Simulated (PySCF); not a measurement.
## Geometry relaxation of C3H6BrFSi

- system: C3H6BrFSi
- method: PBE0-D3(BJ)/def2-SVP geometry optimisation, gas phase (PySCF 2.14.0)

It belongs to a series of runs on one base structure; here: H on Si replaced by allyl.

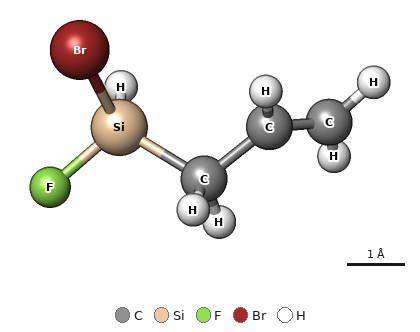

Figure 1. The starting structure (ball-and-stick view, seen at a tilt). Bond lengths as drawn: Br–Si 2.22 Å, C–C 1.35 to 1.50 Å, C–H 1.05 to 1.10 Å, C–Si 1.85 Å, F–Si 1.63 Å and H–Si 1.43 Å.

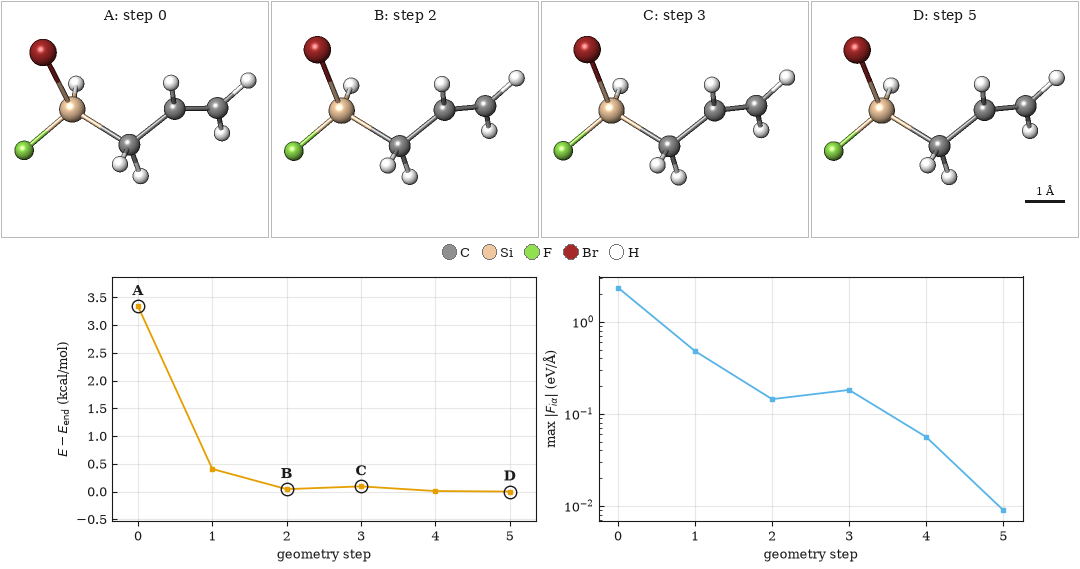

Figure 2. Frames of the relaxation (ball-and-stick view, seen at a tilt) above the curves, on which the letters mark them (steps are counted from 0).

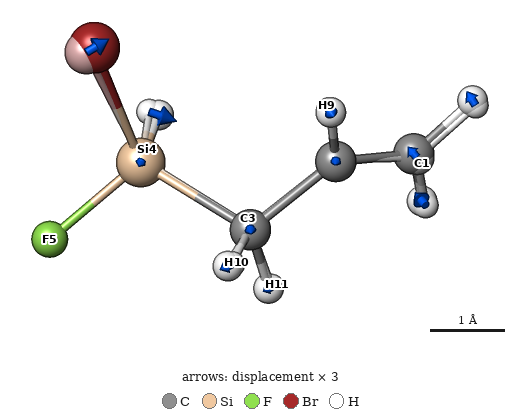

Figure 3. Start (faint) and end (solid) with the displacements as blue arrows, magnified 3 times (ball-and-stick view, seen at a tilt). The two geometries are laid on each other by the best rigid fit. H12 moves most after the best rigid fit: 0.14 Å. By element the largest moves are H 0.14 Å, Br 0.12 Å, C 0.07 Å, Si 0.04 Å, F 0.02 Å. Among the contacts that change: C1–H8 1.046 → 1.095 Å, Si4–H12 1.435 → 1.483 Å, C3–Si4 1.846 → 1.867 Å, C1–C2 1.350 → 1.335 Å. Among the angles that change: C3–Si4–H12 119.1° → 113.6°, F5–Si4–Br6 103.7° → 107.7°, Si4–C3–H10 111.0° → 107.7°. The energy falls by 3.34 kcal/mol in 5 geometry steps. The largest force component goes from 2.4 to 0.009 eV/Å. (Atoms are counted from 1 in the order of the input.)

The input and output of the run follow.

Input file:
```
{"job": {"xc": "PBE0", "basis": "def2-SVP", "d3": "d3bj", "grid": 1, "shake": 0.01, "kind": "geom"}, "charge": 0, "multiplicity": 1}
C      2.075750    -0.143360    -0.354250
C      0.973890     0.541390     0.018660
C     -0.167910    -0.056420     0.787260
Si    -1.648970    -0.299100    -0.287640
F     -2.857730    -0.913360     0.620830
Br    -2.447000     1.652040    -0.971860
H      2.850340     0.346220    -0.926740
H      2.214920    -1.151110    -0.112800
H      0.856810     1.592960    -0.228220
H     -0.404990     0.597610     1.645620
H      0.148640    -1.019350     1.219720
H     -1.554060    -1.175790    -1.419620
```

The first line tells a small driver script what to run in PySCF; the rest is the geometry in Å.

Command:
```bash
OMP_NUM_THREADS=1 python <driver script> task.json out
```

What the program printed:
```
step   0  E = -3080.29241394  max force = 0.045746
step   1  E = -3080.29709153  max force = 0.009354
step   2  E = -3080.29767231  max force = 0.002808
step   3  E = -3080.29759243  max force = 0.003539
step   4  E = -3080.29772646  max force = 0.001092
step   5  E = -3080.29774142  max force = 0.000175
optimisation converged
```

Trajectory as extended XYZ (Å, eV, eV/Å), 6 frames, from step=0 to step=5:
```
12
Properties=species:S:1:pos:R:3:forces:R:3 step=0 energy=-83819.02593
C     2.0758   -0.1434   -0.3543   -1.2514   2.3524  -0.1565
C     0.9739    0.5414    0.0187    0.6387  -0.9162   0.0176
C    -0.1679   -0.0564    0.7873    0.7998   0.1644   0.1799
Si   -1.6490   -0.2991   -0.2876   -1.1824   0.4421   1.0062
F    -2.8577   -0.9134    0.6208    0.2307  -0.0416  -0.0001
Br   -2.4470    1.6520   -0.9719    0.2014   0.1254  -0.1090
H     2.8503    0.3462   -0.9267    0.3591   0.1940  -0.2147
H     2.2149   -1.1511   -0.1128    0.2037  -1.9026   0.4706
H     0.8568    1.5930   -0.2282    0.1016   0.3186  -0.2321
H    -0.4050    0.5976    1.6456   -0.3101  -0.0378  -0.1133
H     0.1486   -1.0193    1.2197   -0.1710  -0.1575  -0.0643
H    -1.5541   -1.1758   -1.4196    0.3800  -0.5412  -0.7842
12
Properties=species:S:1:pos:R:3:forces:R:3 step=1 energy=-83819.15321
C     1.9751   -0.1773   -0.5463    0.1986  -0.4810   0.1876
C     0.9749    0.5112    0.0023   -0.1446   0.2461  -0.0930
C    -0.1188   -0.0669    0.8392    0.0210   0.0127   0.1671
Si   -1.7004   -0.2401   -0.1370    0.4192   0.0449  -0.0924
F    -2.8760   -0.8052    0.8209   -0.1065   0.0175  -0.0270
Br   -2.2371    1.7664   -0.9003   -0.1971   0.0501   0.0185
H     2.7293    0.3051   -1.1712   -0.0046   0.0213  -0.0309
H     2.1058   -1.2569   -0.3432   -0.0602   0.3422  -0.1476
H     0.8933    1.5878   -0.2092    0.0181  -0.1182   0.0146
H    -0.3351    0.5695    1.7139   -0.0011   0.0093   0.0208
H     0.1538   -1.0648    1.2195   -0.0081  -0.0659   0.0036
H    -1.5293   -1.1442   -1.2967   -0.1347  -0.0791  -0.0212
12
Properties=species:S:1:pos:R:3:forces:R:3 step=2 energy=-83819.16902
C     1.9862   -0.1876   -0.5292    0.0334   0.0493  -0.0181
C     0.9909    0.5266    0.0026    0.0039  -0.1444  -0.0181
C    -0.1064   -0.0530    0.8362   -0.0667   0.0655   0.0375
Si   -1.6864   -0.2333   -0.1480    0.1274   0.0125  -0.0387
F    -2.8501   -0.8274    0.8089   -0.0727  -0.0141   0.0481
Br   -2.3383    1.7582   -0.8743   -0.0058  -0.0201   0.0326
H     2.7481    0.2862   -1.1523    0.0119  -0.0178  -0.0227
H     2.0814   -1.2662   -0.3532   -0.0024   0.0769  -0.0027
H     0.9259    1.6005   -0.2106    0.0163  -0.0120   0.0176
H    -0.3272    0.5768    1.7155   -0.0151  -0.0023  -0.0153
H     0.1663   -1.0553    1.2094   -0.0330  -0.0033  -0.0156
H    -1.5550   -1.1409   -1.3133    0.0029   0.0098  -0.0047
12
Properties=species:S:1:pos:R:3:forces:R:3 step=3 energy=-83819.16684
C     2.0096   -0.1770   -0.5373   -0.1438  -0.0771   0.0783
C     0.9942    0.5003    0.0059    0.0297   0.1820  -0.0440
C    -0.1143   -0.0593    0.8417    0.1203  -0.1094  -0.0652
Si   -1.6901   -0.2320   -0.1467   -0.0231  -0.0122  -0.0274
F    -2.8629   -0.8125    0.8111   -0.0066  -0.0083   0.0301
Br   -2.3466    1.7584   -0.8706    0.0249  -0.0111   0.0186
H     2.7582    0.3161   -1.1625   -0.0349   0.0336   0.0234
H     2.1301   -1.2514   -0.3762    0.0242  -0.0793   0.0145
H     0.9238    1.5737   -0.2011   -0.0114   0.0669  -0.0036
H    -0.3343    0.5788    1.7150    0.0203   0.0084  -0.0309
H     0.1413   -1.0638    1.2214   -0.0297  -0.0172   0.0037
H    -1.5737   -1.1466   -1.3088    0.0300   0.0237   0.0025
12
Properties=species:S:1:pos:R:3:forces:R:3 step=4 energy=-83819.17049
C     1.9992   -0.1807   -0.5329   -0.0365  -0.0200  -0.0013
C     0.9925    0.5132    0.0031    0.0015   0.0561  -0.0003
C    -0.1102   -0.0563    0.8379    0.0414  -0.0355  -0.0212
Si   -1.6860   -0.2337   -0.1482   -0.0220  -0.0104  -0.0039
F    -2.8540   -0.8243    0.8100   -0.0033  -0.0072   0.0134
Br   -2.3485    1.7580   -0.8611    0.0138  -0.0032   0.0079
H     2.7520    0.3030   -1.1600   -0.0062   0.0116   0.0085
H     2.1092   -1.2562   -0.3638    0.0107  -0.0274   0.0097
H     0.9254    1.5874   -0.2059   -0.0065   0.0174   0.0029
H    -0.3319    0.5772    1.7137    0.0031   0.0073  -0.0129
H     0.1507   -1.0611    1.2131   -0.0148  -0.0067  -0.0002
H    -1.5630   -1.1419   -1.3141    0.0190   0.0180  -0.0026
12
Properties=species:S:1:pos:R:3:forces:R:3 step=5 energy=-83819.17090
C     1.9945   -0.1801   -0.5335   -0.0025   0.0060  -0.0016
C     0.9903    0.5180    0.0020    0.0034  -0.0063   0.0007
C    -0.1089   -0.0573    0.8368    0.0079  -0.0061   0.0044
Si   -1.6849   -0.2357   -0.1479   -0.0090  -0.0030   0.0028
F    -2.8509   -0.8335    0.8088    0.0040  -0.0041  -0.0033
Br   -2.3470    1.7586   -0.8522   -0.0002   0.0018   0.0033
H     2.7481    0.3020   -1.1607    0.0000   0.0032   0.0007
H     2.1048   -1.2555   -0.3588   -0.0007   0.0000  -0.0022
H     0.9215    1.5923   -0.2068   -0.0024  -0.0001   0.0018
H    -0.3317    0.5746    1.7134   -0.0002   0.0028  -0.0027
H     0.1537   -1.0626    1.2094   -0.0034  -0.0010   0.0005
H    -1.5543   -1.1361   -1.3186    0.0032   0.0068  -0.0045
```

Summary:

- outcome: converged
- total energy: −3080.297741 hartree
- dipole moment: 1.92 D
- point group: C1
- hardware: 1 CPU thread, shared host
- wall time: 68 s
- peak memory: 0.52 GiB

Hardware: one thread of Arm Neoverse V1. The machine was shared with other jobs.
